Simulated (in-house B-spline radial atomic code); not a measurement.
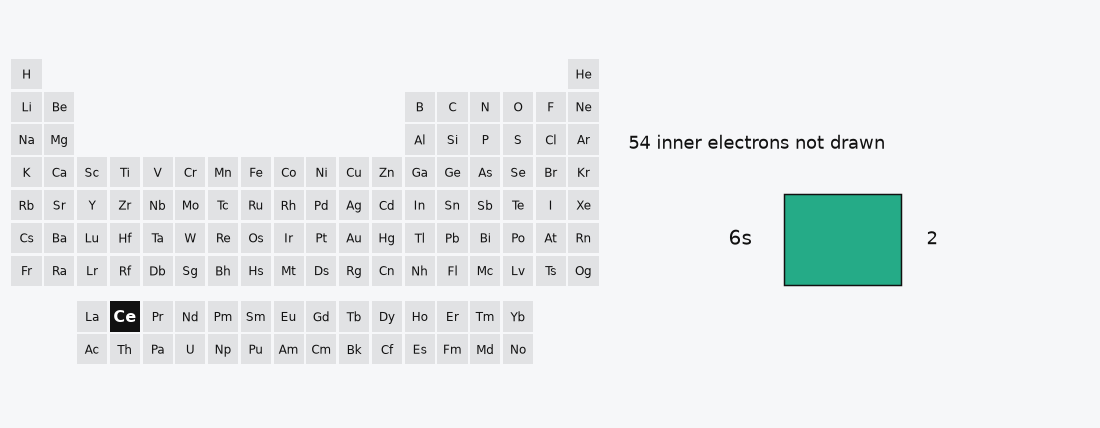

Fig. 1: Left, the place of cerium in the periodic table; right, the outer shells of the closed core: a box for each of the 2l + 1 orbitals, shaded by the share of the shell that is filled, with the electron count at the right.

**Run report: Ce⁺, many-body perturbation calculation**

- system: Ce⁺, core [Xe] 6s2.
- method: frozen-core Dirac-Hartree-Fock, second-order and RPA-screened correlation potential (Brueckner orbitals), static core-polarisation RPA, no-pair Dirac-Coulomb, B-spline basis (in-house B-spline radial atomic code)

The input:
```
Z = 58
core_configuration = [Xe] 6s2
rms_radius = 4.8771
mass_number = 140
speed_of_light = 137.035999084
```

The program writes its results to a structured record and prints no log; tables and figures of this report are taken from that record.

Outcome:

```tsv
quantity	value
outcome	ended with an error
hardware	1 CPU thread, shared host
wall time	11 s
```

What went wrong:

The run ended with an error; the driver noted: error: ValueError('array must not contain infs or NaNs').
